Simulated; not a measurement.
## Molecular dynamics of WH3ClF2 (part 1 of 2)

- system: WH3ClF2
- method: RKS PBE/def2-SVP

One setting was made poor on purpose. It belongs to a series of runs on one base structure; here: dynamics from the start.

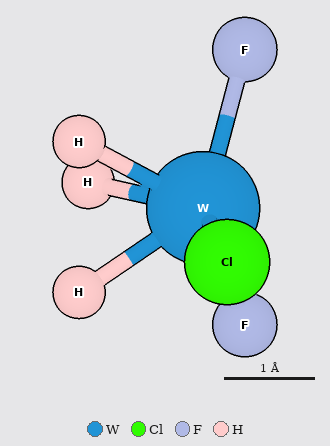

Figure 1. The starting structure (ball-and-stick view, seen at an oblique angle). Sticks mark near contacts.

Input:
```yaml
crystal:
  periodic: [false, false, false]
  atoms:
    - { symbol: W, position_ang: [0.280767, -0.280767, 0.268845] }
    - { symbol: Cl, position_ang: [-0.316761, 0.316761, 2.393222] }
    - { symbol: F, position_ang: [1.99806, 0.260049, -0.286461] }
    - { symbol: H, position_ang: [-0.088653, 1.32715, -0.063615] }
    - { symbol: H, position_ang: [-1.32715, 0.088653, -0.063615] }
    - { symbol: F, position_ang: [-0.260049, -1.99806, -0.286461] }
    - { symbol: H, position_ang: [-0.156214, 0.156214, -1.291915] }
basis:
  gaussian: { orbitals: def2-SVP }
hamiltonian:
  xc: pbe
md:
  timestep: 4.0
  n_steps: 40
  ensemble: nvt_nose_hoover
  temperature: 1000.0
  initial_velocities: maxwell_boltzmann
  seed: 653554
```

Machine: 1 thread of Intel Xeon (Granite Rapids), 32 GiB of memory available, shared host.

Run as:
```bash
dft run input.yaml --threads 1 --pin off --max-ram 2048MiB --backend cpu --events-out ev --progress --plain --runs-dir out
```

What the program printed:
```
Engine: dft, x86_64-unknown-linux-gnu
Functional definition: PBE
  parameter kappa = 0.804
  parameter beta = 0.06672455060314922
  exchange = pbe_x(kappa = kappa, mu = beta*pi^2/3)
  correlation = pbe_c(beta = beta)
972 factors; their error is unknown
mean field evaluation 1: about -19811.4514 eV, gradient 4.8e1 eV
mean field evaluation 2: about -19755.2129 eV, gradient 1.8e2 eV
mean field evaluation 4: about -19815.7432 eV, gradient 1.1e1 eV
mean field evaluation 8: about -19815.9999 eV, gradient 1.1e-1 eV
mean field evaluation 16: about -19815.9353 eV, gradient 2.0e-4 eV
mean field -19815.93528233 eV, -728.2221899023 hartree, gradient 1.9e-5 eV, S^2 0.000000; 0 other end points of the search recorded, 0 dependent functions left out
the calculation of the forces begins
reference -19815.93534585 eV, -728.2221922366 hartree; 26, 26 occupied and 67, 67 virtual orbitals, 972 factors
md step     0: t =     0.00 fs  T =  1000.0 K  F+E_penalty+E_count = -19815.93528233 eV  E_kin = 0.646300 eV  conserved = -19815.28898234 eV  (32 SCF iters)
these checks for a lower state are left out or cut short: starts, cluster_reference, orbital_swaps, neighbouring_geometries, increment
972 factors; their error is unknown
mean field -19815.68453971 eV, -728.2129752808 hartree, gradient 1.1e-5 eV, S^2 0.000000; 0 other end points of the search recorded, 0 dependent functions left out
[... from here on the field's lines of each further geometry are left out, up to the last ...]
md step     1: t =     4.00 fs  T =   732.4 K  F+E_penalty+E_count = -19815.68453971 eV  E_kin = 0.473337 eV  conserved = -19815.21125380 eV  (35 SCF iters)
md step     2: t =     8.00 fs  T =   492.9 K  F+E_penalty+E_count = -19815.55304031 eV  E_kin = 0.318574 eV  conserved = -19815.23487077 eV  (37 SCF iters)
md step     3: t =    12.00 fs  T =   281.9 K  F+E_penalty+E_count = -19815.31580916 eV  E_kin = 0.182224 eV  conserved = -19815.13459943 eV  (36 SCF iters)
md step     4: t =    16.00 fs  T =   309.3 K  F+E_penalty+E_count = -19815.33635955 eV  E_kin = 0.199883 eV  conserved = -19815.13841058 eV  (37 SCF iters)
md step     5: t =    20.00 fs  T =   354.2 K  F+E_penalty+E_count = -19815.38331398 eV  E_kin = 0.228932 eV  conserved = -19815.15783123 eV  (40 SCF iters)
md step     6: t =    24.00 fs  T =   410.8 K  F+E_penalty+E_count = -19815.43212041 eV  E_kin = 0.265488 eV  conserved = -19815.17235374 eV  (36 SCF iters)
md step     7: t =    28.00 fs  T =   620.2 K  F+E_penalty+E_count = -19815.67897786 eV  E_kin = 0.400847 eV  conserved = -19815.28756825 eV  (38 SCF iters)
md step     8: t =    32.00 fs  T =   511.0 K  F+E_penalty+E_count = -19815.52012511 eV  E_kin = 0.330237 eV  conserved = -19815.20389715 eV  (36 SCF iters)
md step     9: t =    36.00 fs  T =   544.8 K  F+E_penalty+E_count = -19815.58351101 eV  E_kin = 0.352133 eV  conserved = -19815.25023643 eV  (37 SCF iters)
md step    10: t =    40.00 fs  T =   467.1 K  F+E_penalty+E_count = -19815.47326601 eV  E_kin = 0.301883 eV  conserved = -19815.19542760 eV  (36 SCF iters)
md step    11: t =    44.00 fs  T =   676.9 K  F+E_penalty+E_count = -19815.69374754 eV  E_kin = 0.437500 eV  conserved = -19815.28686019 eV  (37 SCF iters)
md step    12: t =    48.00 fs  T =   671.6 K  F+E_penalty+E_count = -19815.63518555 eV  E_kin = 0.434048 eV  conserved = -19815.24006684 eV  (37 SCF iters)
md step    13: t =    52.00 fs  T =   668.8 K  F+E_penalty+E_count = -19815.63908599 eV  E_kin = 0.432259 eV  conserved = -19815.25460207 eV  (38 SCF iters)
md step    14: t =    56.00 fs  T =   507.9 K  F+E_penalty+E_count = -19815.45064057 eV  E_kin = 0.328284 eV  conserved = -19815.17842760 eV  (38 SCF iters)
md step    15: t =    60.00 fs  T =   445.9 K  F+E_penalty+E_count = -19815.40311986 eV  E_kin = 0.288162 eV  conserved = -19815.17833465 eV  (36 SCF iters)
md step    16: t =    64.00 fs  T =   467.4 K  F+E_penalty+E_count = -19815.42562166 eV  E_kin = 0.302049 eV  conserved = -19815.19457435 eV  (37 SCF iters)
md step    17: t =    68.00 fs  T =   595.2 K  F+E_penalty+E_count = -19815.52899478 eV  E_kin = 0.384661 eV  conserved = -19815.22491744 eV  (31 SCF iters)
md step    18: t =    72.00 fs  T =   683.6 K  F+E_penalty+E_count = -19815.57374995 eV  E_kin = 0.441834 eV  conserved = -19815.22472104 eV  (37 SCF iters)
md step    19: t =    76.00 fs  T =   817.0 K  F+E_penalty+E_count = -19815.59959640 eV  E_kin = 0.528019 eV  conserved = -19815.17937661 eV  (36 SCF iters)
md step    20: t =    80.00 fs  T =   985.0 K  F+E_penalty+E_count = -19815.72691810 eV  E_kin = 0.636579 eV  conserved = -19815.21665528 eV  (37 SCF iters)
md step    21: t =    84.00 fs  T =   891.2 K  F+E_penalty+E_count = -19815.61507017 eV  E_kin = 0.576011 eV  conserved = -19815.18491750 eV  (37 SCF iters)
md step    22: t =    88.00 fs  T =   847.7 K  F+E_penalty+E_count = -19815.63347638 eV  E_kin = 0.547876 eV  conserved = -19815.24986446 eV  (36 SCF iters)
md step    23: t =    92.00 fs  T =   855.7 K  F+E_penalty+E_count = -19815.58160071 eV  E_kin = 0.553017 eV  conserved = -19815.21120078 eV  (37 SCF iters)
md step    24: t =    96.00 fs  T =  1290.7 K  F+E_penalty+E_count = -19815.87566620 eV  E_kin = 0.834182 eV  conserved = -19815.24741622 eV  (36 SCF iters)
md step    25: t =   100.00 fs  T =  1456.6 K  F+E_penalty+E_count = -19815.92724435 eV  E_kin = 0.941401 eV  conserved = -19815.22088660 eV  (35 SCF iters)
md step    26: t =   104.00 fs  T =  1104.1 K  F+E_penalty+E_count = -19815.65180893 eV  E_kin = 0.713605 eV  conserved = -19815.19932973 eV  (37 SCF iters)
md step    27: t =   108.00 fs  T =   750.8 K  F+E_penalty+E_count = -19815.39057633 eV  E_kin = 0.485262 eV  conserved = -19815.18500170 eV  (37 SCF iters)
md step    28: t =   112.00 fs  T =   881.4 K  F+E_penalty+E_count = -19815.51066692 eV  E_kin = 0.569681 eV  conserved = -19815.23715456 eV  (38 SCF iters)
md step    29: t =   116.00 fs  T =   968.4 K  F+E_penalty+E_count = -19815.42770828 eV  E_kin = 0.625869 eV  conserved = -19815.11672084 eV  (35 SCF iters)
md step    30: t =   120.00 fs  T =  1072.1 K  F+E_penalty+E_count = -19815.42987798 eV  E_kin = 0.692929 eV  conserved = -19815.07225704 eV  (35 SCF iters)
md step    31: t =   124.00 fs  T =   865.1 K  F+E_penalty+E_count = -19815.23146662 eV  E_kin = 0.559108 eV  conserved = -19815.02671706 eV  (38 SCF iters)
md step    32: t =   128.00 fs  T =  1270.6 K  F+E_penalty+E_count = -19815.60722642 eV  E_kin = 0.821170 eV  conserved = -19815.16107325 eV  (37 SCF iters)
md step    33: t =   132.00 fs  T =  1195.5 K  F+E_penalty+E_count = -19815.06180313 eV  E_kin = 0.772680 eV  conserved = -19814.68703715 eV  (36 SCF iters)
md step    34: t =   136.00 fs  T =  1492.3 K  F+E_penalty+E_count = -19814.70956933 eV  E_kin = 0.964469 eV  conserved = -19814.16663865 eV  (65 SCF iters)
md step    35: t =   140.00 fs  T =   369.2 K  F+E_penalty+E_count = -19813.94635102 eV  E_kin = 0.238598 eV  conserved = -19814.14477012 eV  (39 SCF iters)
md step    36: t =   144.00 fs  T =   773.7 K  F+E_penalty+E_count = -19814.20641601 eV  E_kin = 0.500026 eV  conserved = -19814.15308673 eV  (41 SCF iters)
md step    37: t =   148.00 fs  T =  1921.3 K  F+E_penalty+E_count = -19815.18711300 eV  E_kin = 1.241735 eV  conserved = -19814.41433660 eV  (37 SCF iters)
md step    38: t =   152.00 fs  T =  6974.4 K  F+E_penalty+E_count = -19812.04120879 eV  E_kin = 4.507568 eV  conserved = -19808.05673270 eV  (43 SCF iters)
md step    39: t =   156.00 fs  T = 34220.9 K  F+E_penalty+E_count = -19811.86877938 eV  E_kin = 22.116981 eV  conserved = -19790.02824733 eV  (54 SCF iters)
the calculation of the forces begins
reference -19811.52097385 eV, -728.0599670579 hartree; 26, 26 occupied and 67, 67 virtual orbitals, 972 factors
972 factors; their error is unknown
mean field evaluation 416: about -19811.4690 eV, gradient 4.1e-5 eV
mean field -19811.52089760 eV, -728.0599642557 hartree, gradient 3.1e-5 eV, S^2 0.000000; 3 other end points of the search recorded, 0 dependent functions left out
the calculation of the forces begins
reference -19811.52097385 eV, -728.0599670579 hartree; 26, 26 occupied and 67, 67 virtual orbitals, 972 factors
md step    40: t =   160.00 fs  T = 29952.1 K  F+E_penalty+E_count = -19811.52089760 eV  E_kin = 19.358024 eV  conserved = -19790.38489539 eV  (98 SCF iters)
```

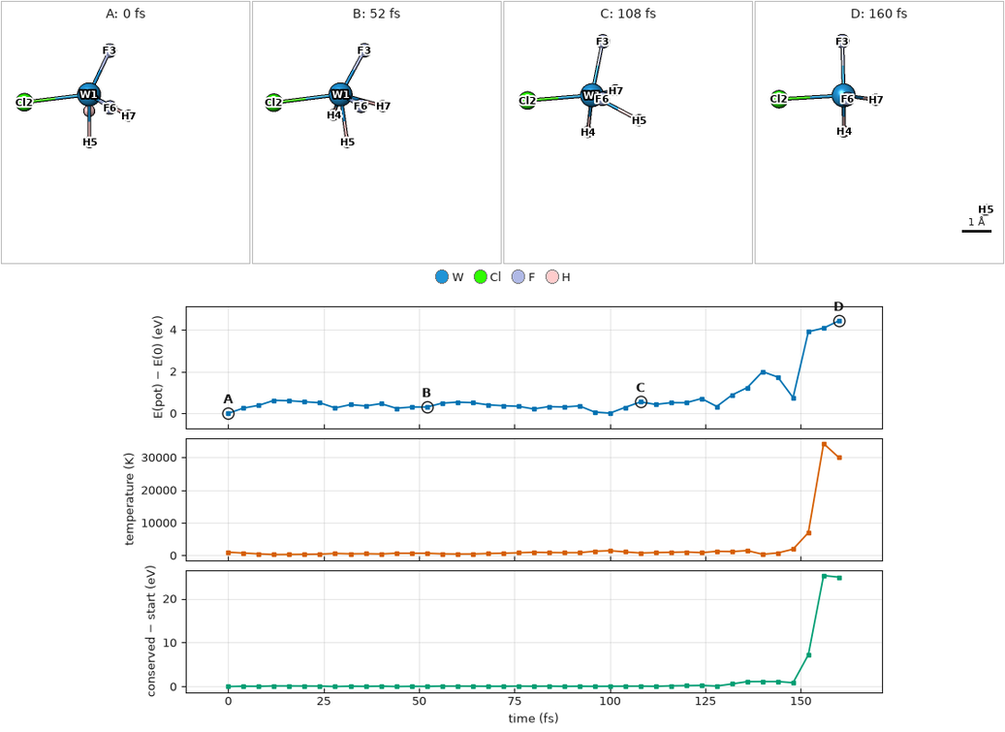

Figure 2. Frames of the molecular dynamics (ball-and-stick, seen at a tilt) above the curves, on which the letters mark them. The trajectory kept here has 41 frames over 160 fs. The temperature starts at 1000 K, ranges from 282 to 34221 K and averages 4292 K over the second half. The potential energy ends 4.414 eV above its first value. The conserved quantity stays within 25 eV. After an unweighted best fit of the last frame on the first, the root-mean-square displacement is 1.94 Å, and H5 has moved furthest (4.41 Å).

```
Total energy: -19811.52097385 eV, -728.0599670579 hartree
Atom 0 at     0.203044    -0.198034     0.178987 Å, force     1.752227    -1.635032     1.412196 eV/Å
Atom 1 at    -0.024562     0.080180     2.410813 Å, force    -0.343916     0.559032     0.176627 eV/Å
Atom 2 at     2.107586    -0.025999     0.289009 Å, force    -0.986116     0.487724    -0.513624 eV/Å
Atom 3 at    -0.996190     0.989459     0.005158 Å, force    -0.279900    -0.015411     0.366876 eV/Å
Atom 4 at    -3.564228    -0.410391    -4.959398 Å, force     0.026483    -0.000179     0.037347 eV/Å
Atom 5 at    -0.012786    -2.069019     0.218867 Å, force    -0.482699     0.771085    -0.945778 eV/Å
Atom 6 at     0.162735     0.953013    -1.065643 Å, force     0.313921    -0.167219    -0.533644 eV/Å
Dipole moment:     0.216861     0.025918     0.421553 e Å
```

Trajectory as extended XYZ (Å, eV, eV/Å), 41 frames, from step=0 to step=40:
```
7
Properties=species:S:1:pos:R:3:forces:R:3 step=0 time_fs=0.0 energy=-19815.93528 temperature=1000.0
W     0.2808   -0.2808    0.2688    0.0030  -0.0030   0.0066
Cl   -0.3168    0.3168    2.3932    0.0006  -0.0006  -0.0002
F     1.9981    0.2600   -0.2865    0.0016   0.0000  -0.0014
H    -0.0887    1.3272   -0.0636   -0.0025   0.0028  -0.0018
H    -1.3272    0.0887   -0.0636   -0.0028   0.0025  -0.0018
F    -0.2600   -1.9981   -0.2865    0.0000  -0.0016  -0.0014
H    -0.1562    0.1562   -1.2919    0.0000   0.0000  -0.0002
7
Properties=species:S:1:pos:R:3:forces:R:3 step=1 time_fs=4.0 energy=-19815.68454 temperature=732.4
W     0.2785   -0.2844    0.2766    0.2541   0.8732  -1.1761
Cl   -0.3224    0.3165    2.3819   -0.0561   0.0918   0.3133
F     2.0224    0.2834   -0.3205   -0.8064  -0.7300   0.6241
H     0.1123    1.2571   -0.2296   -0.4010   0.9019   0.1176
H    -1.3855    0.3172   -0.0466    1.2740  -0.7071   0.3573
F    -0.2588   -1.9959   -0.3002   -0.1680  -0.0545  -0.0839
H    -0.1759    0.1883   -1.2630   -0.0965  -0.3754  -0.1523
7
Properties=species:S:1:pos:R:3:forces:R:3 step=2 time_fs=8.0 energy=-19815.55304 temperature=492.9
W     0.2765   -0.2873    0.2834    1.5813   2.6932  -2.5247
Cl   -0.3282    0.3167    2.3720   -0.1168   0.0902   0.6275
F     2.0401    0.3009   -0.3495   -1.0039  -1.2081   0.9287
H     0.2519    1.3252   -0.3775   -0.5370  -0.5691   0.8080
H    -1.2487    0.4375    0.0252    0.3788  -0.5297   0.1494
F    -0.2590   -1.9941   -0.3147   -0.1199  -0.0300   0.0787
H    -0.2104    0.1630   -1.2575   -0.1825  -0.4464  -0.0676
7
Properties=species:S:1:pos:R:3:forces:R:3 step=3 time_fs=12.0 energy=-19815.31581 temperature=281.9
W     0.2758   -0.2880    0.2881    4.5263   1.1227  -2.5761
Cl   -0.3346    0.3173    2.3647   -0.1359   0.0905   0.8536
F     2.0497    0.3086   -0.3710   -1.0267  -1.3324   1.0349
H     0.3094    1.3061   -0.4018   -0.6690  -0.5806   0.7240
H    -1.0538    0.4767    0.1199   -2.4027   0.9635  -0.3755
F    -0.2601   -1.9926   -0.3285   -0.0619  -0.0425   0.2175
H    -0.2729    0.0692   -1.2623   -0.2300  -0.2212   0.1217
7
Properties=species:S:1:pos:R:3:forces:R:3 step=4 time_fs=16.0 energy=-19815.33636 temperature=309.3
W     0.2790   -0.2877    0.2906    0.5310   1.2458  -2.4014
Cl   -0.3416    0.3183    2.3612    0.0278   0.0619   1.1151
F     2.0510    0.3054   -0.3841   -1.1914  -1.3211   1.1295
H     0.2644    1.1980   -0.3151   -0.5070   1.1268  -0.4072
H    -1.2269    0.6638    0.1573    1.0571  -1.2520  -0.0054
F    -0.2618   -1.9914   -0.3406    0.0999  -0.0995   0.3445
H    -0.3707   -0.0587   -1.2485   -0.0173   0.2381   0.2249
7
Properties=species:S:1:pos:R:3:forces:R:3 step=5 time_fs=20.0 energy=-19815.38331 temperature=354.2
W     0.2825   -0.2864    0.2912   -0.2840   1.7555  -2.6229
Cl   -0.3485    0.3195    2.3625    0.1310   0.0108   1.1647
F     2.0426    0.2915   -0.3880   -1.2339  -1.0546   1.0101
H     0.1415    1.2624   -0.2907   -0.0642   0.1671  -0.1946
H    -1.2383    0.6593    0.1939    1.0752  -1.3525  -0.0329
F    -0.2626   -1.9911   -0.3500    0.2998  -0.1433   0.5997
H    -0.4716   -0.1504   -1.2001    0.0762   0.6170   0.0758
7
Properties=species:S:1:pos:R:3:forces:R:3 step=6 time_fs=24.0 energy=-19815.43212 temperature=410.8
W     0.2859   -0.2835    0.2895    1.9166   0.4140  -2.3904
Cl   -0.3548    0.3208    2.3690    0.1574  -0.0438   0.9555
F     2.0241    0.2689   -0.3838   -0.8943  -0.5243   0.6544
H     0.0083    1.3527   -0.2960    0.4530  -0.9305   0.2896
H    -1.0848    0.4473    0.2256   -2.1756   0.6098  -0.1526
F    -0.2610   -1.9919   -0.3544    0.3858  -0.0745   0.7366
H    -0.5611   -0.1478   -1.1399    0.1572   0.5493  -0.0931
7
Properties=species:S:1:pos:R:3:forces:R:3 step=7 time_fs=28.0 energy=-19815.67898 temperature=620.2
W     0.2908   -0.2804    0.2857   -1.1871   0.3685  -1.6677
Cl   -0.3605    0.3219    2.3796    0.3276  -0.0942   0.7884
F     1.9982    0.2420   -0.3742   -0.2602  -0.0749   0.2769
H    -0.0561    1.3006   -0.2568    0.4131  -0.3246   0.1712
H    -1.2645    0.3278    0.2341   -0.1147  -0.1989  -0.0514
F    -0.2562   -1.9933   -0.3529    0.3694   0.1432   0.6558
H    -0.6269   -0.0609   -1.0936    0.4520   0.1809  -0.1732
7
Properties=species:S:1:pos:R:3:forces:R:3 step=8 time_fs=32.0 energy=-19815.52012 temperature=511.0
W     0.2949   -0.2768    0.2806   -2.9909  -1.7240   0.0278
Cl   -0.3647    0.3226    2.3937    0.4533  -0.1185   0.4677
F     1.9701    0.2142   -0.3622    0.6352   0.3565  -0.1756
H    -0.0574    1.1984   -0.1911   -0.2191   1.6633  -0.3460
H    -1.4629    0.1770    0.2347    1.3642  -0.2954  -0.1118
F    -0.2484   -1.9936   -0.3461    0.2576   0.2730   0.4348
H    -0.6238    0.0544   -1.0737    0.4997  -0.1550  -0.2968
7
Properties=species:S:1:pos:R:3:forces:R:3 step=9 time_fs=36.0 energy=-19815.58351 temperature=544.8
W     0.2964   -0.2748    0.2755   -3.9407  -0.3358   0.5358
Cl   -0.3671    0.3228    2.4100    0.4707  -0.2034   0.0091
F     1.9469    0.1892   -0.3516    1.6938   0.7948  -0.7859
H    -0.0923    1.3510   -0.1782    0.1705  -0.5491   0.4389
H    -1.4531   -0.0201    0.2181    0.8435   0.3078  -0.2218
F    -0.2385   -1.9916   -0.3356    0.3097   0.2761   0.3641
H    -0.5438    0.1466   -1.0993    0.4525  -0.2905  -0.3402
7
Properties=species:S:1:pos:R:3:forces:R:3 step=10 time_fs=40.0 energy=-19815.47327 temperature=467.1
W     0.2946   -0.2729    0.2707   -1.8446  -0.6160   1.8334
Cl   -0.3674    0.3221    2.4264    0.4118  -0.2656  -0.4395
F     1.9374    0.1705   -0.3474    2.3362   1.1150  -1.2895
H    -0.1014    1.4204   -0.0976    0.0805  -1.0536   0.4089
H    -1.3135   -0.1715    0.1673   -1.6203   1.0358  -0.5550
F    -0.2260   -1.9874   -0.3221    0.2924   0.0300   0.2131
H    -0.3936    0.1949   -1.1774    0.3440  -0.2456  -0.1713
7
Properties=species:S:1:pos:R:3:forces:R:3 step=11 time_fs=44.0 energy=-19815.69375 temperature=676.9
W     0.2912   -0.2716    0.2675   -2.4445  -1.1740   1.8025
Cl   -0.3659    0.3202    2.4410    0.4003  -0.2674  -0.7168
F     1.9469    0.1608   -0.3536    1.8118   0.7703  -0.8075
H    -0.0981    1.3284    0.0464   -0.3930   0.3831  -0.2621
H    -1.4219   -0.1648    0.0307    0.4470   0.6693  -0.2308
F    -0.2109   -1.9829   -0.3068    0.0819  -0.3055  -0.0480
H    -0.1893    0.2058   -1.2824    0.0965  -0.0758   0.2627
7
Properties=species:S:1:pos:R:3:forces:R:3 step=12 time_fs=48.0 energy=-19815.63519 temperature=671.6
W     0.2857   -0.2713    0.2658   -1.6196  -0.6495   1.0677
Cl   -0.3626    0.3172    2.4527    0.3509  -0.2679  -0.8354
F     1.9712    0.1572   -0.3665    0.9188   0.2828  -0.0361
H    -0.1552    1.2944    0.1515   -0.4556   0.9625  -0.6143
H    -1.4625   -0.0550   -0.1426    1.3865   0.0622   0.1959
F    -0.1951   -1.9808   -0.2917   -0.1970  -0.5488  -0.2152
H     0.0318    0.2051   -1.3481   -0.3839   0.1586   0.4374
```

Time and hardware: the PBE/def2-SVP dynamics run behind this (7 atoms in its input) took 81 s of wall time on one thread of Intel Xeon 6975P-C (Granite Rapids). The machine was shared with other jobs. The program was a development build.
